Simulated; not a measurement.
CH$_{6}$FNSi (charge +1): geometry relaxation

The run: geometry relaxation of CH$_{6}$FNSi, charge +1, multiplicity 2. Method and program: wB97X-V/def2-SVP, UKS.

The geometry comes from this level: PBE0-D4/def2-TZVP. Figures and captions count atoms from 1; the log counts them from 0 in places.

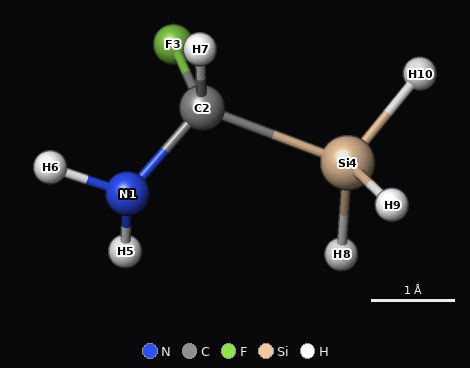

The starting structure (ball-and-stick view, seen on its broad side; atoms are numbered from 1 in the order of the input).

Input file
```yaml
basis:
  gaussian: {orbitals: def2-SVP}
crystal:
  periodic: [false, false, false]
  atoms:
    - symbol: N
      position_ang: [-0.709300, 1.106200, -0.683700]
    - symbol: C
      position_ang: [0.455500, 0.478500, -0.215300]
    - symbol: F
      position_ang: [1.309800, 0.039200, -1.266300]
    - symbol: Si
      position_ang: [0.043500, -1.040200, 0.858700]
    - symbol: H
      position_ang: [-1.314600, 0.492200, -1.210300]
    - symbol: H
      position_ang: [-0.533600, 1.953500, -1.206700]
    - symbol: H
      position_ang: [1.050900, 1.206200, 0.345400]
    - symbol: H
      position_ang: [-0.942300, -1.872100, 0.117600]
    - symbol: H
      position_ang: [-0.551100, -0.588800, 2.142400]
    - symbol: H
      position_ang: [1.274200, -1.825900, 1.121100]
total_charge: 1
magnetization: {spin_polarized: true, initial_magnetization: 1}
hamiltonian: {xc: {name: wB97X-V}}
relax: {}
```

Hardware: 1 thread of Intel Xeon (Granite Rapids), 32 GiB of memory available, shared host.

Launched with:
```bash
dft run run.yaml --threads 1 --pin off --max-ram 3480MiB --events-out events.jsonl --progress --plain --runs-dir runs
```

Output
```
The last accepted step is kept in runs//last_step.txt (removed where the run ends without a failure and the disk answers)
Functional definition: wB97X-V
  name "wB97X-V"
  parameter omega = 0.3/bohr
  parameter cx = 0.167
  parameter cx1 = 0.603
  parameter cx2 = 1.194
  parameter css0 = 0.556
  parameter css1 = -0.257
  parameter cos0 = 1.219
  parameter cos1 = -1.850
  parameter b = 6.0
  parameter c = 0.01
  exchange = spin_sum(e_x_unif_sr(omega)*poly(b97_u_x, 1 - cx, cx1, cx2)) + cx*exact_x_sr(omega) + exact_x_lr(omega)
  correlation = spin_sum(e_c_pw_same_spin*poly(b97_u_same, css0, css1))
      + integral(e_c_pw_opposite_spin*poly(b97_u_opposite, cos0, cos1)) + vv10(b, c)
971 factors; integrals over basis functions are off by at most 3.0e-4 eV
319 factors; integrals over basis functions are off by at most 4.1e-7 eV
mean field evaluation 1: about -13188.5650 eV, gradient 4.6e1 eV
mean field evaluation 2: about -13184.6889 eV, gradient 5.9e1 eV
mean field evaluation 4: about -13198.5463 eV, gradient 5.2e0 eV
mean field evaluation 8: about -13198.9990 eV, gradient 5.8e-1 eV
mean field evaluation 16: about -13199.0403 eV, gradient 2.6e-2 eV
mean field evaluation 32: about -13199.0404 eV, gradient 3.8e-5 eV
mean field -13199.04041312 eV, -485.0557885512 hartree, gradient 1.0e-5 eV, S^2 0.757766; 2 other end points of the search recorded, 0 dependent functions left out
the calculation of the forces begins
reference -13199.04041157 eV, -485.0557884942 hartree; 21, 20 occupied and 69, 70 virtual orbitals, 971 factors
relax step   1: F+E_penalty+E_count = -13199.04041312 eV  Δ(F+E_penalty+E_count) = +0.000e0 eV  max|allowed force component| = 1.961e0 eV/Å  Δτ_max = 0.0000 Å  (78 SCF iters, accepted)
these checks for a lower state are left out or cut short: starts, cluster_reference, orbital_swaps, neighbouring_geometries, increment
971 factors; integrals over basis functions are off by at most 4.2e-4 eV
319 factors; integrals over basis functions are off by at most 4.4e-7 eV
mean field -13199.72585921 eV, -485.0809782304 hartree, gradient 3.6e-5 eV, S^2 0.756888; 0 other end points of the search recorded, 0 dependent functions left out
[... from here on the field's lines of each further geometry are left out, up to the last ...]
relax step   2: F+E_penalty+E_count = -13199.72585921 eV  Δ(F+E_penalty+E_count) = -6.854e-1 eV  max|allowed force component| = 1.761e0 eV/Å  Δτ_max = 0.1946 Å  (45 SCF iters, accepted)
relax step   3: F+E_penalty+E_count = -13200.07957436 eV  Δ(F+E_penalty+E_count) = -3.537e-1 eV  max|allowed force component| = 2.077e0 eV/Å  Δτ_max = 0.1949 Å  (41 SCF iters, accepted)
relax step   4: F+E_penalty+E_count = -13200.40929053 eV  Δ(F+E_penalty+E_count) = -3.297e-1 eV  max|allowed force component| = 1.375e0 eV/Å  Δτ_max = 0.2000 Å  (38 SCF iters, accepted)
relax step   5: F+E_penalty+E_count = -13200.54011298 eV  Δ(F+E_penalty+E_count) = -1.308e-1 eV  max|allowed force component| = 4.959e-1 eV/Å  Δτ_max = 0.2000 Å  (38 SCF iters, accepted)
relax step   6: F+E_penalty+E_count = -13200.61601883 eV  Δ(F+E_penalty+E_count) = -7.591e-2 eV  max|allowed force component| = 4.045e-1 eV/Å  Δτ_max = 0.2000 Å  (36 SCF iters, accepted)
relax step   7: F+E_penalty+E_count = -13200.65062720 eV  Δ(F+E_penalty+E_count) = -3.461e-2 eV  max|allowed force component| = 4.342e-1 eV/Å  Δτ_max = 0.1545 Å  (34 SCF iters, accepted)
relax step   8: F+E_penalty+E_count = -13200.65869634 eV  Δ(F+E_penalty+E_count) = -8.069e-3 eV  max|allowed force component| = 2.546e-1 eV/Å  Δτ_max = 0.1377 Å  (34 SCF iters, accepted)
relax step   9: F+E_penalty+E_count = -13200.65181107 eV  Δ(F+E_penalty+E_count) = +6.885e-3 eV  max|allowed force component| = 2.464e-1 eV/Å  Δτ_max = 0.1288 Å  (34 SCF iters, rejected (line search))
relax step  10: F+E_penalty+E_count = -13200.67188583 eV  Δ(F+E_penalty+E_count) = -1.319e-2 eV  max|allowed force component| = 4.861e-2 eV/Å  Δτ_max = 0.0643 Å  (32 SCF iters, accepted)
relax step  11: F+E_penalty+E_count = -13200.67234980 eV  Δ(F+E_penalty+E_count) = -4.640e-4 eV  max|allowed force component| = 1.601e-2 eV/Å  Δτ_max = 0.0167 Å  (32 SCF iters, accepted)
the calculation of the forces begins
reference -13200.67240635 eV, -485.1157631963 hartree; 21, 20 occupied and 69, 70 virtual orbitals, 971 factors
relax step  12: F+E_penalty+E_count = -13200.67240783 eV  Δ(F+E_penalty+E_count) = -5.803e-5 eV  max|allowed force component| = 5.302e-3 eV/Å  Δτ_max = 0.0086 Å  (30 SCF iters, accepted)
971 factors; integrals over basis functions are off by at most 6.1e-4 eV
319 factors; integrals over basis functions are off by at most 4.2e-7 eV
mean field evaluation 128: about -13200.6724 eV, gradient 1.2e-3 eV
```

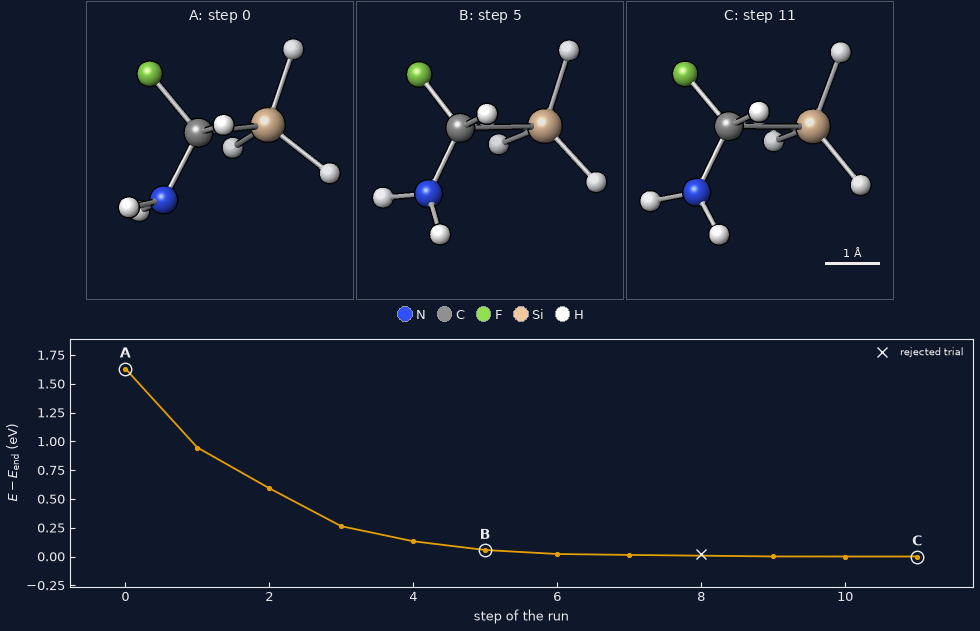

Frames of the relaxation (ball-and-stick view, seen at a tilt) above the curves, on which the letters mark them (the first geometry is step 0 here and step 1 in the log).

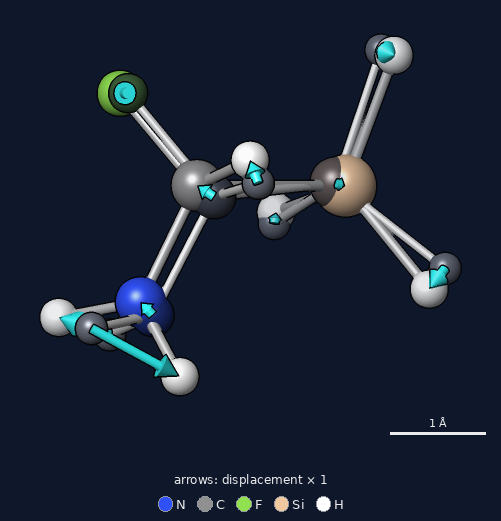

Start (faint) and end (solid) with the displacements as teal arrows, at true length (ball-and-stick view, seen at a tilt). The two geometries are laid on each other by the best rigid fit. H6 moves most after the best rigid fit: 1.09 Å. By element the largest moves are H 1.09 Å, F 0.33 Å, C 0.22 Å, N 0.19 Å, Si 0.11 Å. Among the contacts that change: C2–Si4 1.905 → 2.106 Å, C2–F3 1.424 → 1.334 Å, N1–C2 1.404 → 1.364 Å, C2–H7 1.095 → 1.111 Å. Among the angles that change: Si4–C2–H7 111.0° → 100.6°, C2–Si4–H10 110.0° → 99.9°, F3–C2–H7 104.9° → 113.5°. The energy falls by 1.632 eV in 11 geometry steps. Largest force component: 2 eV/Å at the start, 0.0053 eV/Å at the end. The line search rejected the trial step at point 8 (counted from 0) and went back. (Atoms are counted from 1 in the order of the input.)

```
mean field -13200.67240783 eV, -485.1157632506 hartree, gradient 1.2e-5 eV, S^2 0.754558; 1 other end points of the search recorded, 0 dependent functions left out
the calculation of the forces begins
reference -13200.67240635 eV, -485.1157631963 hartree; 21, 20 occupied and 69, 70 virtual orbitals, 971 factors
Total energy: -13200.67240635 eV, -485.1157631963 hartree
Atom 0 at    -0.582638     1.069809    -0.841723 Å, force    -0.000234     0.000771    -0.000288 eV/Å
Atom 1 at     0.539254     0.419277    -0.420609 Å, force    -0.001347    -0.003824     0.005302 eV/Å
Atom 2 at     1.147484    -0.262845    -1.392408 Å, force     0.002044     0.002436    -0.000998 eV/Å
Atom 3 at     0.001606    -1.069266     0.968492 Å, force     0.002545    -0.001635    -0.002367 eV/Å
Atom 4 at    -1.029678     0.805612    -1.724296 Å, force    -0.002526    -0.000326     0.000129 eV/Å
Atom 5 at    -1.020870     1.797177    -0.274209 Å, force    -0.000227     0.001509    -0.003002 eV/Å
Atom 6 at     1.235080     1.029453     0.193967 Å, force     0.001422    -0.001295     0.000776 eV/Å
Atom 7 at    -0.866384    -1.943020     0.151036 Å, force    -0.000714    -0.000113     0.000578 eV/Å
Atom 8 at    -0.681368    -0.301864     2.033489 Å, force     0.000208     0.001362     0.000612 eV/Å
Atom 9 at     1.340514    -1.595534     1.309161 Å, force    -0.001170     0.001113    -0.000741 eV/Å
Dipole moment:    -0.511782     0.501679     0.222174 e Å
```

Trajectory as extended XYZ (Å, eV, eV/Å), 12 frames, from step=1 to step=12
```
10
Properties=species:S:1:pos:R:3:forces:R:3 step=1 energy=-13199.04041
N    -0.7093    1.1062   -0.6837    1.3883  -1.3259  -1.4557
C     0.4555    0.4785   -0.2153    1.8601   1.0115  -0.5884
F     1.3098    0.0392   -1.2663   -1.7545  -0.0639   0.7953
Si    0.0435   -1.0402    0.8587   -0.4931  -1.9605   1.6549
H    -1.3146    0.4922   -1.2103   -0.8201  -0.5333  -0.4599
H    -0.5336    1.9535   -1.2067   -0.6020   1.8087   0.5389
H     1.0509    1.2062    0.3454    0.1945   0.1324   0.2184
H    -0.9423   -1.8721    0.1176   -0.0047   0.3007  -0.3147
H    -0.5511   -0.5888    2.1424    0.0038   0.2801  -0.1490
H     1.2742   -1.8259    1.1211    0.2276   0.3501  -0.2399
10
Properties=species:S:1:pos:R:3:forces:R:3 step=2 energy=-13199.72586
N    -0.6773    1.0504   -0.7505    1.1783   1.0911  -0.7781
C     0.4828    0.4651   -0.2004    0.4320   0.7385  -1.7607
F     1.2496   -0.0549   -1.2548   -0.7997  -0.1704   0.9266
Si    0.0353   -1.0806    0.9153   -0.3968  -0.9480   0.7613
H    -1.2925    0.4633   -1.3235    0.0337  -0.1202  -0.2328
H    -0.6142    2.0674   -1.0710   -0.7112  -1.0495   1.1257
H     1.0860    1.2091    0.3392    0.0966   0.0420   0.0997
H    -0.9461   -1.8342    0.0809    0.1314   0.1640  -0.0048
H    -0.5651   -0.5464    2.1602    0.0214   0.0531  -0.0470
H     1.3244   -1.7903    1.1076    0.0142   0.1994  -0.0898
10
Properties=species:S:1:pos:R:3:forces:R:3 step=3 energy=-13200.07957
N    -0.6377    1.0365   -0.8117    0.5354   1.7622   0.2608
C     0.5097    0.4732   -0.2390   -0.3044   0.6539  -1.9488
F     1.2380   -0.1427   -1.2351   -0.2282  -0.2530   0.7933
Si    0.0176   -1.0956    0.9472   -0.2044  -0.3983   0.2925
H    -1.2499    0.4637   -1.4092    0.3223   0.1146  -0.1744
H    -0.7244    2.1129   -0.9168   -0.2755  -2.0775   0.7051
H     1.1172    1.2120    0.3097    0.1033  -0.0583   0.0480
H    -0.9450   -1.8207    0.0770    0.0734   0.0730   0.0373
H    -0.5748   -0.5292    2.1764   -0.0064   0.0546   0.0018
H     1.3324   -1.7613    1.1045   -0.0155   0.1286  -0.0156
10
Properties=species:S:1:pos:R:3:forces:R:3 step=4 energy=-13200.40929
N    -0.6339    1.0424   -0.7834   -0.5449   1.0441  -0.6079
C     0.5031    0.4898   -0.3014    0.7147  -0.0279  -0.7922
F     1.1610   -0.2450   -1.2523   -0.2475   0.1142   0.6190
Si    0.0070   -1.0871    0.9711   -0.0609  -0.2759   0.1660
H    -1.1241    0.4998   -1.5181    0.1578   0.4855   0.2241
H    -0.8147    2.0834   -0.7408   -0.0677  -1.3750   0.3026
H     1.1704    1.1831    0.2434    0.0509  -0.1249   0.0525
H    -0.9154   -1.8011    0.0558    0.0476  -0.0085   0.0733
H    -0.6209   -0.5270    2.1867    0.0136   0.0998  -0.0473
H     1.3505   -1.6894    1.1419   -0.0635   0.0685   0.0100
10
Properties=species:S:1:pos:R:3:forces:R:3 step=5 energy=-13200.54011
N    -0.6353    1.0448   -0.7896    0.4157   0.2445  -0.0524
C     0.5429    0.5056   -0.3789    0.3204  -0.1689   0.2737
F     1.1531   -0.2229   -1.3330   -0.0490   0.0768   0.2833
Si   -0.0025   -1.1021    0.9714    0.0439   0.1202   0.0029
H    -1.0878    0.5628   -1.5679   -0.1837   0.1930  -0.1538
H    -0.9100    2.0124   -0.5800   -0.0960  -0.3280   0.1894
H     1.2495    1.1281    0.2387   -0.4959  -0.2332  -0.4633
H    -0.9103   -1.8641    0.0811    0.0938   0.0184   0.0315
H    -0.6547   -0.4404    2.1226    0.0082   0.0524  -0.0454
H     1.3381   -1.6754    1.2384   -0.0574   0.0248  -0.0658
10
Properties=species:S:1:pos:R:3:forces:R:3 step=6 energy=-13200.61602
N    -0.6281    1.0315   -0.8058   -0.0310   0.2846  -0.4045
C     0.5237    0.4548   -0.3848    0.3653  -0.0894   0.3091
F     1.1273   -0.2940   -1.3202   -0.0936   0.1590   0.0270
Si    0.0103   -1.0859    0.9958   -0.0084   0.1768  -0.1331
H    -1.0107    0.6891   -1.6936   -0.2026   0.1240   0.1009
H    -0.9845    1.9169   -0.4208    0.0747  -0.3702  -0.0174
H     1.2228    1.1091    0.1799   -0.0588  -0.1139  -0.0047
H    -0.8718   -1.8178    0.0681   -0.0531  -0.1708   0.0849
H    -0.6494   -0.3944    2.1217   -0.0217   0.0193   0.0217
H     1.3433   -1.6605    1.2626    0.0292  -0.0194   0.0160
10
Properties=species:S:1:pos:R:3:forces:R:3 step=7 energy=-13200.65063
N    -0.5843    1.0630   -0.8162   -0.0110   0.1234   0.0095
C     0.5522    0.4215   -0.4241   -0.0038  -0.2265  -0.3724
F     1.1069   -0.2720   -1.4325   -0.0922   0.0494   0.4342
Si   -0.0144   -1.0662    0.9877    0.2542   0.0378  -0.1694
H    -1.0473    0.7696   -1.6812   -0.0455   0.0412   0.0106
H    -0.9796    1.8418   -0.2859   -0.0156  -0.0364   0.0124
H     1.2856    1.0280    0.1403    0.0235   0.0613   0.1003
H    -0.8200   -1.9187    0.0947   -0.0542  -0.1002   0.0163
H    -0.7513   -0.3712    2.0627   -0.0237   0.1024  -0.0345
H     1.3353   -1.5470    1.3574   -0.0318  -0.0525  -0.0071
10
Properties=species:S:1:pos:R:3:forces:R:3 step=8 energy=-13200.65870
N    -0.5808    1.0862   -0.8275   -0.1254   0.1865   0.1706
C     0.5415    0.4245   -0.4180   -0.2234  -0.0759  -0.1619
F     1.1145   -0.2686   -1.4001    0.1754  -0.0875  -0.1930
Si    0.0079   -1.0747    0.9495   -0.1314  -0.0415   0.2039
H    -1.0412    0.8146   -1.7047    0.0427   0.0614   0.1188
H    -1.0100    1.8237   -0.2515    0.1300  -0.2546  -0.2094
H     1.2600    1.0227    0.1738    0.0466   0.0773   0.1170
H    -0.8313   -2.0116    0.1615    0.0569   0.1551  -0.0190
H    -0.7136   -0.2762    1.9704    0.0327  -0.0874   0.0084
H     1.3360   -1.5918    1.3495   -0.0042   0.0666  -0.0354
10
Properties=species:S:1:pos:R:3:forces:R:3 step=9 energy=-13200.65181 accepted=F
N    -0.5948    1.0523   -0.8550    0.0039  -0.0060  -0.0698
C     0.5268    0.4208   -0.4133    0.2339   0.2273   0.1585
F     1.2025   -0.2241   -1.3644   -0.0752  -0.0991  -0.0093
Si    0.0111   -1.0624    0.9629   -0.1478  -0.2464   0.0236
H    -1.0692    0.7390   -1.7085    0.0757   0.0638   0.0245
H    -0.9755    1.8542   -0.3513   -0.1211  -0.0356   0.0441
H     1.1752    1.0330    0.2544   -0.0214   0.0129  -0.1776
H    -0.8975   -1.9081    0.1600   -0.0080  -0.0166  -0.0076
H    -0.6354   -0.3177    2.0639    0.0148   0.0555   0.0037
H     1.3397   -1.6383    1.2543    0.0452   0.0442   0.0101
10
Properties=species:S:1:pos:R:3:forces:R:3 step=10 energy=-13200.67189
N    -0.5811    1.0719   -0.8343   -0.0370   0.0265  -0.0245
C     0.5431    0.4198   -0.4232   -0.0310  -0.0486  -0.0006
F     1.1373   -0.2680   -1.3999    0.0254   0.0203   0.0051
Si    0.0012   -1.0669    0.9642    0.0113  -0.0225   0.0265
H    -1.0373    0.8021   -1.7114    0.0034   0.0221   0.0274
H    -1.0135    1.8019   -0.2642    0.0146  -0.0247  -0.0276
H     1.2452    1.0259    0.1870    0.0206   0.0065  -0.0039
H    -0.8520   -1.9532    0.1446   -0.0048   0.0129  -0.0072
H    -0.6980   -0.2976    2.0171    0.0022  -0.0020   0.0078
H     1.3382   -1.5871    1.3231   -0.0047   0.0095  -0.0031
10
Properties=species:S:1:pos:R:3:forces:R:3 step=11 energy=-13200.67235
N    -0.5830    1.0701   -0.8390    0.0119  -0.0113  -0.0104
C     0.5397    0.4186   -0.4215   -0.0066   0.0089   0.0160
F     1.1449   -0.2639   -1.3948    0.0055  -0.0014  -0.0025
Si    0.0018   -1.0695    0.9677    0.0011  -0.0004  -0.0007
H    -1.0346    0.8024   -1.7181   -0.0078   0.0056  -0.0055
H    -1.0151    1.8026   -0.2739   -0.0075   0.0039   0.0042
H     1.2366    1.0280    0.1923    0.0063  -0.0031  -0.0038
H    -0.8610   -1.9451    0.1468   -0.0018  -0.0019   0.0023
H    -0.6867   -0.3017    2.0286   -0.0002  -0.0008   0.0031
H     1.3403   -1.5927    1.3148   -0.0009   0.0005  -0.0026
10
Properties=species:S:1:pos:R:3:forces:R:3 step=12 energy=-13200.67241
N    -0.5826    1.0698   -0.8417   -0.0002   0.0008  -0.0003
C     0.5393    0.4193   -0.4206   -0.0013  -0.0038   0.0053
F     1.1475   -0.2628   -1.3924    0.0020   0.0024  -0.0010
Si    0.0016   -1.0693    0.9685    0.0025  -0.0016  -0.0024
H    -1.0297    0.8056   -1.7243   -0.0025  -0.0003   0.0001
H    -1.0209    1.7972   -0.2742   -0.0002   0.0015  -0.0030
H     1.2351    1.0295    0.1940    0.0014  -0.0013   0.0008
H    -0.8664   -1.9430    0.1510   -0.0007  -0.0001   0.0006
H    -0.6814   -0.3019    2.0335    0.0002   0.0014   0.0006
H     1.3405   -1.5955    1.3092   -0.0012   0.0011  -0.0007
```

Results in brief

```json
{"quantity": "outcome", "value": "converged"}
{"quantity": "total energy", "value": "−485.115763 hartree"}
{"quantity": "basis functions", "value": "90"}
{"quantity": "largest force", "value": "0.007 eV/Å"}
{"quantity": "⟨S²⟩", "value": "0.755"}
{"quantity": "SCF solution under orbital rotations", "value": "stable"}
{"quantity": "wall time", "value": "1.9 min"}
{"quantity": "peak memory", "value": "0.4 GiB"}
```
